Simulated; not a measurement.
## Ca6Si5Sn (Sn on 17 % of the Si sites, one arrangement): spectral function in the small cell's zone

Aim: the bands of Ca6Si5Sn (Sn on 17 % of the Si sites, one arrangement) unfolded onto the small cell's zone, to see what the second element does to them. Spin–orbit coupling is left out of the bands unless a step names it.

Method: DFT, PBEsol, plane-wave PAW, default files, scalar-relativistic.

The structure was built from a prototype and need not be the compound's stable phase.

## Step 1: Starting point

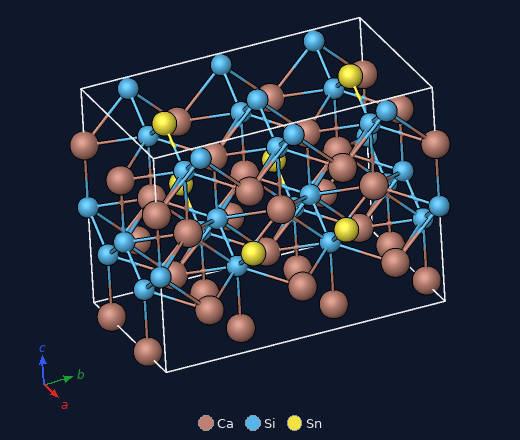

The cell as given, from a free direction (calcium pink, silicon blue, tin yellow). This picture shows the conventional cell, with its axes. Some periodic images of atoms are drawn too.

## Step 2: Relaxing the atoms

Atoms near a foreign or missing neighbour move off the ideal sites, so they are relaxed first.

input.yaml

```yaml
crystal:
  lattice:
    - [0.0, 0.0, 7.9383023925]
    - [6.9295345138, 5.442018957, -3.9691511962]
    - [-6.9295345138, 5.442018957, 3.9691511962]
  atoms:
    - { symbol: Ca, position: [0.625, 0.64, 0.64] }
    - { symbol: Ca, position: [0.125, 0.64, 0.64] }
    - { symbol: Ca, position: [0.2916666667, 0.3066666667, 0.9733333333] }
    - { symbol: Ca, position: [0.7916666667, 0.3066666667, 0.9733333333] }
    - { symbol: Ca, position: [0.4583333333, 0.9733333333, 0.3066666667] }
    - { symbol: Ca, position: [0.9583333333, 0.9733333333, 0.3066666667] }
    - { symbol: Ca, position: [0.875, 0.36, 0.36] }
    - { symbol: Ca, position: [0.375, 0.36, 0.36] }
    - { symbol: Ca, position: [0.5416666667, 0.0266666667, 0.6933333333] }
    - { symbol: Ca, position: [0.0416666667, 0.0266666667, 0.6933333333] }
    - { symbol: Ca, position: [0.7083333333, 0.6933333333, 0.0266666667] }
    - { symbol: Ca, position: [0.2083333333, 0.6933333333, 0.0266666667] }
    - { symbol: Si, position: [0.625, 0.93, 0.93] }
    - { symbol: Si, position: [0.125, 0.93, 0.93] }
    - { symbol: Si, position: [0.2916666667, 0.5966666667, 0.2633333333] }
    - { symbol: Si, position: [0.7916666667, 0.5966666667, 0.2633333333] }
    - { symbol: Si, position: [0.4583333333, 0.2633333333, 0.5966666667] }
    - { symbol: Si, position: [0.9583333333, 0.2633333333, 0.5966666667] }
    - { symbol: Si, position: [0.875, 0.07, 0.07] }
    - { symbol: Si, position: [0.375, 0.07, 0.07] }
    - { symbol: Si, position: [0.5416666667, 0.7366666667, 0.4033333333] }
    - { symbol: Sn, position: [0.0416666667, 0.7366666667, 0.4033333333] }
    - { symbol: Sn, position: [0.7083333333, 0.4033333333, 0.7366666667] }
    - { symbol: Si, position: [0.2083333333, 0.4033333333, 0.7366666667] }
kpoints:
  mp_grid: { grid: [4, 4, 4] }
scf:
  occupations: { method: fermi_dirac, width: 0.05 }
  n_extra_bands: 25
hamiltonian:
  xc: pbesol
  pseudopotentials: { kind: paw }
output:
  forces: true
relax:
  f_tol: 0.04
  max_steps: 40
```

On the command line:

```
$ dft run input.yaml --threads 4 --pin off --max-ram 14336MiB --backend cpu --events-out ev --progress --plain --runs-dir out
```

Numbers of over 12 decimals in the logs are rounded to 6 here.

The program printed:

```text
scf.n_extra_bands = 25 over 94 filled bands (N_el = 188.0): the run solves 119 bands
Engine: dft, aarch64-unknown-linux-gnu
Pseudopotentials: kind: paw
Pseudopotential: Ca, paw, valence charge 10, recommended cutoff 420 eV (normal), Ca.paw
Pseudopotential: Si, paw, valence charge 4, recommended cutoff 420 eV (normal), Si.paw
Pseudopotential: Sn, paw, valence charge 14, recommended cutoff 420 eV (normal), Sn.paw
Functional definition: PBEsol
  exchange = pbesol_x
  correlation = pbesol_c
Crystal: 24 atoms, lattice volume = 598.717 Å³
Basis set: ecut = 420 eV, 11721 PW (Γ), exchange–correlation on 108×144×144 points (8 copies of the dense FFT grid, shifted against one another)
Bands: 119, of which v1, the nominal top of the filled ones, is band 94 counted from 1 (93 counted from 0)
Symmetry: 4 space group operations
Space group: Imm2 (ITA 44), of the structure as read, at distance tolerance 8.4e-5 Å
k-points: 18 of 64 (time reversal used)
Non-local potential: Ca, projectors of the file, l = 0: 3, l = 1: 2, l = 2: 2
Non-local potential: Si, projectors of the file, l = 0: 2, l = 1: 2, l = 2: 2
Non-local potential: Sn, projectors of the file, l = 0: 2, l = 1: 2, l = 2: 2, l = 3: 2
PAW form: soft (Blöchl's): semilocal exchange-correlation on the pseudo side does not see the compensation charge
PAW frozen core: Ca, regenerated for the run's functional, and the local potential with it (the file was generated under x = pbe(κ = 0.804, μ = 0.219515), c = pbe(β = 0.066725))
PAW frozen core: Si, regenerated for the run's functional, and the local potential with it (the file was generated under x = pbe(κ = 0.804, μ = 0.219515), c = pbe(β = 0.066725))
PAW frozen core: Sn, regenerated for the run's functional, and the local potential with it (the file was generated under x = pbe(κ = 0.804, μ = 0.219515), c = pbe(β = 0.066725))
PAW one-centre angular grid: Ca, 110 points (default); XC on 64 Gauss nodes
PAW one-centre angular grid: Si, 110 points (default); XC on 64 Gauss nodes
PAW one-centre angular grid: Sn, 590 points (default); XC on 64 Gauss nodes
Initial density: superposition of atomic densities (neutral atoms: chi_scale 0, normalization atom), corrected by the library's trained network
Initial wavefunctions: pseudopotential atomic-orbital guess
Functional: x = pbesol(κ = 0.804, μ = 0.123457), c = pbesol(β = 0.046)
SCF iter   1: F=—  HF=-39652.623305 eV  |F-HF|=—  |Δ(HF+E_count)|=         —  Δρ=3.44e-3  dr2=1.76e-1  ethr=1.77e-3  ⟨swp⟩=11.6  Hψ=11362  notcnv=0  defer=40
preconditioner: auto → Kerker (q_TF=auto, 2.249 Å⁻¹)  [metal: Δε(μ)=0.059 eV  Ē_g=5.602 eV  σ=0.050 eV  W_gap=0.27  n_scr=120 (ndim 8)  ℏωp=12.9 eV  f_vac=0.000  D(μ)=11.91/eV (n_scr^D=64)]
SCF iter   2: F=—  HF=-39652.600347 eV  |F-HF|=—  |Δ(HF+E_count)|=   2.30e-2  Δρ=2.01e-3  dr2=6.22e-2  ethr=9.35e-5  ⟨swp⟩=2.1  Hψ=2635  notcnv=0  defer=95
SCF iter   3: F=—  HF=-39652.585837 eV  |F-HF|=—  |Δ(HF+E_count)|=   1.45e-2  Δρ=2.68e-4  dr2=8.14e-4  ethr=3.31e-5  ⟨swp⟩=2.1  Hψ=2690  notcnv=0  defer=95
SCF iter   4: F=—  HF=-39652.585802 eV  |F-HF|=—  |Δ(HF+E_count)|=   3.45e-5  Δρ=1.04e-4  dr2=1.55e-4  ethr=4.33e-7  ⟨swp⟩=2.0  Hψ=2578  notcnv=0  defer=118
iter 5 did not close the SCF: its close was put off for the readings that it lacked (scf_convergence_deferred on its scf_iter line)
SCF iter   5: F=-39652.585782 eV  HF=-39652.585787 eV  |F-HF|=4.86e-6  |Δ(HF+E_count)|=   1.48e-5  Δρ=2.65e-5  dr2=1.02e-5  ethr=8.23e-8  ⟨swp⟩=2.0  Hψ=2452  notcnv=0  defer=123
SCF iter   6: F=-39652.585786 eV  HF=-39652.585786 eV  |F-HF|=5.29e-7  |Δ(HF+E_count)|=   1.03e-6  Δρ=8.02e-6  dr2=1.01e-6  ethr=5.41e-9  ⟨swp⟩=2.4  Hψ=6236  notcnv=0
SCF 1 converged in 6 iterations: F = -39652.585786 eV  dr2 = 1.01e-6
  greatest PAW one-centre occupation: 0.995 electrons in one spin orbital (limit 2), on the Ca atom at site 10 (counted from 0), in its partial waves of l = 0
relax step   1: F+E_penalty+E_count = -39652.58578566 eV  Δ(F+E_penalty+E_count) = +0.000e0 eV  max|allowed force component| = 1.355e0 eV/Å  Δτ_max = 0.0000 Å  (6 SCF iters, dr2 threshold 4.00e-5 eV, accepted)
Initial density: handed on by an earlier stage of this run
Initial wavefunctions: those handed on with the density
iter 1 solved again at ethr=6.77e-4 eV; its pass at ethr=3.10e-3 eV (dr2=1.27e0 eV) is discarded
SCF iter   1: F=—  HF=-39653.302136 eV  |F-HF|=—  |Δ(HF+E_count)|=         —  Δρ=6.96e-3  dr2=1.28e0  ethr=6.77e-4  ⟨swp⟩=1.0  Hψ=9243  notcnv=0  defer=101
preconditioner: auto → Kerker (q_TF=auto, 2.249 Å⁻¹)  [metal: Δε(μ)=0.008 eV  Ē_g=5.589 eV  σ=0.050 eV  W_gap=0.04  n_scr=120 (ndim 8)  ℏωp=12.9 eV  f_vac=0.000  D(μ)=11.02/eV (n_scr^D=64)]
SCF iter   2: F=—  HF=-39653.145609 eV  |F-HF|=—  |Δ(HF+E_count)|=   1.57e-1  Δρ=4.16e-3  dr2=5.45e-1  ethr=6.77e-4  ⟨swp⟩=1.3  Hψ=1991  notcnv=0  defer=101
SCF iter   3: F=—  HF=-39653.039193 eV  |F-HF|=—  |Δ(HF+E_count)|=   1.06e-1  Δρ=7.87e-4  dr2=1.22e-2  ethr=2.90e-4  ⟨swp⟩=3.2  Hψ=2931  notcnv=0  defer=148
SCF iter   4: F=—  HF=-39653.038297 eV  |F-HF|=—  |Δ(HF+E_count)|=   8.96e-4  Δρ=3.28e-4  dr2=1.53e-3  ethr=6.49e-6  ⟨swp⟩=2.3  Hψ=3387  notcnv=0  defer=164
SCF iter   5: F=—  HF=-39653.038042 eV  |F-HF|=—  |Δ(HF+E_count)|=   2.55e-4  Δρ=9.17e-5  dr2=1.30e-4  ethr=8.15e-7  ⟨swp⟩=2.0  Hψ=2817  notcnv=0  defer=164
SCF iter   6: F=-39653.038016 eV  HF=-39653.038020 eV  |F-HF|=3.76e-6  |Δ(HF+E_count)|=   2.26e-5  Δρ=2.84e-5  dr2=1.00e-5  ethr=5.32e-8  ⟨swp⟩=2.9  Hψ=7157  notcnv=0
SCF 2 converged in 6 iterations: F = -39653.038016 eV  dr2 = 1.00e-5
  greatest PAW one-centre occupation: 0.995 electrons in one spin orbital (limit 2), on the Ca atom at site 7 (counted from 0), in its partial waves of l = 0
relax step   2: F+E_penalty+E_count = -39653.03801588 eV  Δ(F+E_penalty+E_count) = -4.522e-1 eV  max|allowed force component| = 5.131e-1 eV/Å  Δτ_max = 0.1950 Å  (6 SCF iters, dr2 threshold 1.00e-4 eV, accepted)
SCF iter   1: F=—  HF=-39653.197152 eV  |F-HF|=—  |Δ(HF+E_count)|=         —  Δρ=2.66e-3  dr2=1.91e-1  ethr=8.76e-4  ⟨swp⟩=4.8  Hψ=4961  notcnv=0  defer=167
preconditioner: auto → Kerker (q_TF=auto, 2.249 Å⁻¹)  [metal: Δε(μ)=0.023 eV  Ē_g=5.619 eV  σ=0.050 eV  W_gap=0.11  n_scr=120 (ndim 8)  ℏωp=12.9 eV  f_vac=0.000  D(μ)=11.85/eV (n_scr^D=64)]
SCF iter   2: F=—  HF=-39653.175285 eV  |F-HF|=—  |Δ(HF+E_count)|=   2.19e-2  Δρ=1.64e-3  dr2=8.92e-2  ethr=1.02e-4  ⟨swp⟩=1.1  Hψ=2468  notcnv=0  defer=165
SCF iter   3: F=—  HF=-39653.156098 eV  |F-HF|=—  |Δ(HF+E_count)|=   1.92e-2  Δρ=3.82e-4  dr2=3.32e-3  ethr=4.74e-5  ⟨swp⟩=2.1  Hψ=3109  notcnv=0  defer=165
SCF iter   4: F=—  HF=-39653.155493 eV  |F-HF|=—  |Δ(HF+E_count)|=   6.05e-4  Δρ=1.79e-4  dr2=4.91e-4  ethr=1.77e-6  ⟨swp⟩=2.0  Hψ=2406  notcnv=0  defer=165
SCF iter   5: F=—  HF=-39653.155416 eV  |F-HF|=—  |Δ(HF+E_count)|=   7.74e-5  Δρ=4.44e-5  dr2=2.61e-5  ethr=2.61e-7  ⟨swp⟩=2.1  Hψ=2639  notcnv=0  defer=165
SCF iter   6: F=-39653.155413 eV  HF=-39653.155414 eV  |F-HF|=9.17e-7  |Δ(HF+E_count)|=   2.28e-6  Δρ=1.35e-5  dr2=2.07e-6  ethr=8.75e-9  ⟨swp⟩=4.2  Hψ=6220  notcnv=0
SCF 3 converged in 6 iterations: F = -39653.155413 eV  dr2 = 2.07e-6
relax step   3: F+E_penalty+E_count = -39653.15541279 eV  Δ(F+E_penalty+E_count) = -1.174e-1 eV  max|allowed force component| = 1.253e-1 eV/Å  Δτ_max = 0.0809 Å  (6 SCF iters, dr2 threshold 1.65e-5 eV, accepted)
SCF iter   1: F=—  HF=-39653.160324 eV  |F-HF|=—  |Δ(HF+E_count)|=         —  Δρ=4.79e-4  dr2=5.50e-3  ethr=4.17e-5  ⟨swp⟩=3.3  Hψ=3769  notcnv=0  defer=165
preconditioner: auto → Kerker (q_TF=auto, 2.249 Å⁻¹)  [metal: Δε(μ)=0.039 eV  Ē_g=5.626 eV  σ=0.050 eV  W_gap=0.19  n_scr=120 (ndim 8)  ℏωp=12.9 eV  f_vac=0.000  D(μ)=11.90/eV (n_scr^D=64)]
SCF iter   2: F=—  HF=-39653.159709 eV  |F-HF|=—  |Δ(HF+E_count)|=   6.15e-4  Δρ=2.91e-4  dr2=2.25e-3  ethr=2.93e-6  ⟨swp⟩=1.0  Hψ=2466  notcnv=0  defer=165
SCF iter   3: F=—  HF=-39653.159255 eV  |F-HF|=—  |Δ(HF+E_count)|=   4.54e-4  Δρ=4.93e-5  dr2=5.05e-5  ethr=1.20e-6  ⟨swp⟩=2.0  Hψ=2499  notcnv=0  defer=165
SCF iter   4: F=—  HF=-39653.159236 eV  |F-HF|=—  |Δ(HF+E_count)|=   1.93e-5  Δρ=2.13e-5  dr2=8.61e-6  ethr=2.69e-8  ⟨swp⟩=2.1  Hψ=2780  notcnv=0  defer=165
SCF iter   5: F=—  HF=-39653.159234 eV  |F-HF|=—  |Δ(HF+E_count)|=   1.62e-6  Δρ=6.16e-6  dr2=5.12e-7  ethr=4.58e-9  ⟨swp⟩=2.0  Hψ=2845  notcnv=0  defer=165
SCF iter   6: F=-39653.159234 eV  HF=-39653.159234 eV  |F-HF|=2.47e-8  |Δ(HF+E_count)|=   8.56e-8  Δρ=2.10e-6  dr2=5.60e-8  ethr=5.32e-11  ⟨swp⟩=5.0  Hψ=6652  notcnv=0
SCF 4 converged in 6 iterations: F = -39653.159234 eV  dr2 = 5.60e-8
relax step   4: F+E_penalty+E_count = -39653.15923377 eV  Δ(F+E_penalty+E_count) = -3.821e-3 eV  max|allowed force component| = 2.409e-2 eV/Å  Δτ_max = 0.0177 Å  (6 SCF iters, accepted)
SCF converged after 6 iterations
Free energy (F): -39653.159234 eV
Harris-Foulkes:  -39653.159234 eV  (|F-HF|=2.47e-8)
Internal energy: -39653.063240 eV  (E = F + TS)
E sigma→0 (E₀):  -39653.111237 eV
Entropy (-TS):   -0.095994 eV (-4.000 meV/atom)
Fermi energy:    7.663301 eV
--- Per-component energies (eV) ---
  E_band       = -1831.896109
  E_kinetic    = 4109.607754
  E_local      = -11912.723487  (includes V_loc(G=0)·N_el)
  E_nonlocal   = 971.962370
  E_hartree    = 4609.692517
  E_xc         = -2933.784027
  E_vxc        = -2704.584992  (∫ρ·V_xc dr)
  E_paw        = -23162.142873  (= ΣΔE_a)
  E_vpaw       = -1515.544873  (= ΣTr[D̂ρ^β])
  E_aug_tail   = -0.000008  (compensation charges beyond the density's cutoff)
  E_ewald      = -11337.986304
  E_core_change = 2.310818  (= ΣΔE_core)
  E_smearing   = -0.095994  (= −TS)
  E_closure    = 0.000000  (closes the sum)
  Σ components = -39653.159234   (vs F -39653.159234, Δ=0.00e0)
--- Forces (eV/Å), atoms counted from 1 ---
  atom   1  Ca    -0.00000000    -0.00032139     0.00383118
  atom   2  Ca     0.00000000    -0.00032139    -0.00383118
  atom   3  Ca     0.00174683     0.00192424     0.00491065
  atom   4  Ca     0.00174683     0.00192424    -0.00491065
  atom   5  Ca    -0.00174683     0.00192424    -0.00491065
  atom   6  Ca    -0.00174683     0.00192424     0.00491065
  atom   7  Ca     0.00000000     0.00461790     0.00000000
  atom   8  Ca    -0.00000000     0.01240071     0.00000000
  atom   9  Ca    -0.00208612     0.00287483    -0.00000000
  atom  10  Ca    -0.00113251     0.00383730    -0.00000000
  atom  11  Ca     0.00113251     0.00383730     0.00000000
  atom  12  Ca     0.00208612     0.00287483     0.00000000
  atom  13  Si    -0.00000000    -0.00489296     0.00597926
  atom  14  Si     0.00000000    -0.00489296    -0.00597926
  atom  15  Si    -0.00072152    -0.02408990    -0.00306385
  atom  16  Si    -0.00072152    -0.02408990     0.00306385
  atom  17  Si     0.00072152    -0.02408990     0.00306385
  atom  18  Si     0.00072152    -0.02408990    -0.00306385
  atom  19  Si    -0.00000000    -0.00255811    -0.00000000
  atom  20  Si    -0.00000000     0.00400825    -0.00000000
  atom  21  Si    -0.00116094     0.01573228    -0.00000000
  atom  22  Sn     0.00145056     0.01783694     0.00000000
  atom  23  Sn    -0.00145056     0.01783694    -0.00000000
  atom  24  Si     0.00116094     0.01573228     0.00000000
  max |Σ_I F_I| component: 5.99e-5 eV/Å
--- Relaxed structure (4 steps of the walk, 4 accepted, 0 SCFs on fresh bases) ---
  F+E_penalty+E_count = -39653.15923377 eV   max|allowed force component| = 2.409e-2 eV/Å
  atoms:
    - { symbol: Ca, position: [0.611704, 0.639957, 0.639957] }
    - { symbol: Ca, position: [0.138296, 0.639957, 0.639957] }
    - { symbol: Ca, position: [0.283794, 0.301116, 0.976177] }
    - { symbol: Ca, position: [0.791145, 0.301116, 0.976177] }
    - { symbol: Ca, position: [0.466206, 0.976177, 0.301116] }
    - { symbol: Ca, position: [0.958855, 0.976177, 0.301116] }
    - { symbol: Ca, position: [0.875000, 0.360120, 0.360120] }
    - { symbol: Ca, position: [0.375000, 0.357873, 0.357873] }
    - { symbol: Ca, position: [0.541480, 0.026478, 0.693518] }
    - { symbol: Ca, position: [0.039716, 0.034297, 0.704865] }
    - { symbol: Ca, position: [0.710284, 0.704865, 0.034297] }
    - { symbol: Ca, position: [0.208520, 0.693518, 0.026478] }
    - { symbol: Si, position: [0.621779, 0.932006, 0.932006] }
    - { symbol: Si, position: [0.128221, 0.932006, 0.932006] }
    - { symbol: Si, position: [0.302453, 0.591647, 0.258158] }
    - { symbol: Si, position: [0.781036, 0.591647, 0.258158] }
    - { symbol: Si, position: [0.447547, 0.258158, 0.591647] }
    - { symbol: Si, position: [0.968964, 0.258158, 0.591647] }
    - { symbol: Si, position: [0.875000, 0.067765, 0.067765] }
    - { symbol: Si, position: [0.375000, 0.067879, 0.067879] }
    - { symbol: Si, position: [0.542829, 0.733221, 0.397563] }
    - { symbol: Sn, position: [0.041398, 0.745546, 0.412751] }
    - { symbol: Sn, position: [0.708602, 0.412751, 0.745546] }
    - { symbol: Si, position: [0.207171, 0.397563, 0.733221] }
```

Run time: 2.9 min. Hardware: 4 threads of Arm Neoverse N1, shared host; peak memory 2.2 GiB.

Relaxation path:

```tsv
step	energy less that of the first step (eV)	largest force component (eV/Å)
1	0.0000	1.3548
2	-0.4522	0.5131
3	-0.5696	0.1253
4	-0.5734	0.0241
```

The run keeps the 4 symmetry operations that it works with, so distortions that break them were not tested.

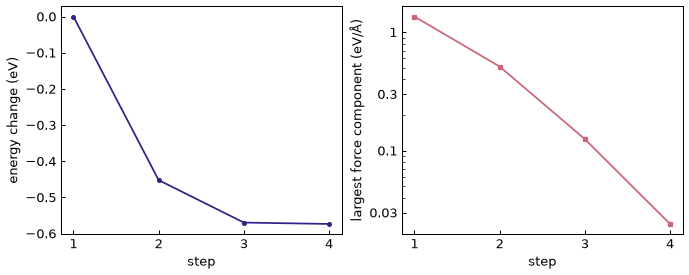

Energy and largest force along the relaxation.

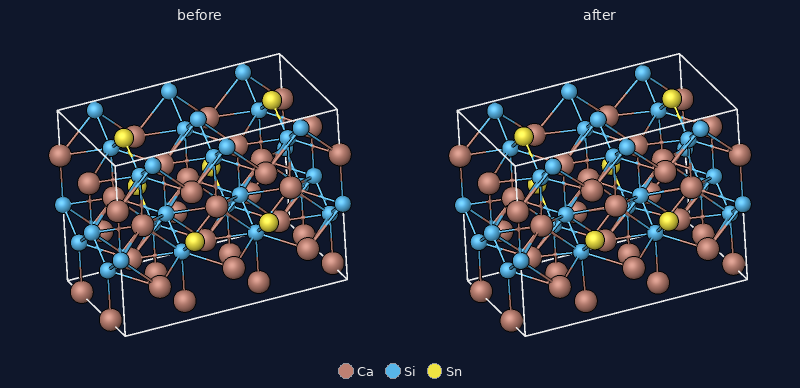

Before and after, at one scale.

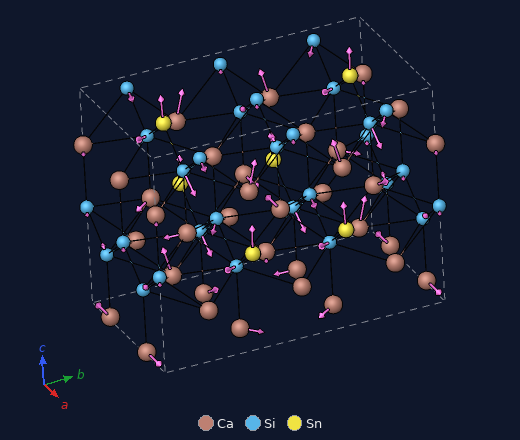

Displacements in the relaxation, exaggerated; the longest in the cell stands for 0.11 Å. Some periodic images of atoms are drawn too.

The atoms that moved most (Å):

```tsv
atom	dx	dy	dz	length
Ca11	0.027	0.104	0.000	0.108
Ca10	-0.027	0.104	0.000	0.108
Ca1	0.000	0.000	-0.106	0.106
Ca2	0.000	0.000	0.106	0.106
Si15	0.001	-0.055	0.085	0.102
Si17	-0.001	-0.055	-0.085	0.102
Si16	0.001	-0.055	-0.085	0.102
Si18	-0.001	-0.055	0.085	0.102
```

Numbers from this step:

```
free energy             : -39653.1592 eV
energy at zero smearing : -39653.1112 eV
smearing term TS        : 0.09599 eV
Fermi energy            : 7.663 eV
symmetry operations     : 4
```

The relaxation ends 24 meV an atom lower, with a largest force component of 0.024 eV/Å.

(Continued in part 2 of 2.)

[Logs are printed without paths, hosts, clocks, repeated set-up lines and the standing remarks that a program may print on its own settings, such as how far it seeks lower states.]

[Hosts, paths, dates, database ids (printed as entryN), source tags and the programs' standing remarks are cut or masked in the printed files.]

[Maps of the electrostatic potential energy from the program leave out the sawtooth potential of an applied field or a dipole correction, so their vacuum need not be flat; work functions include it.]
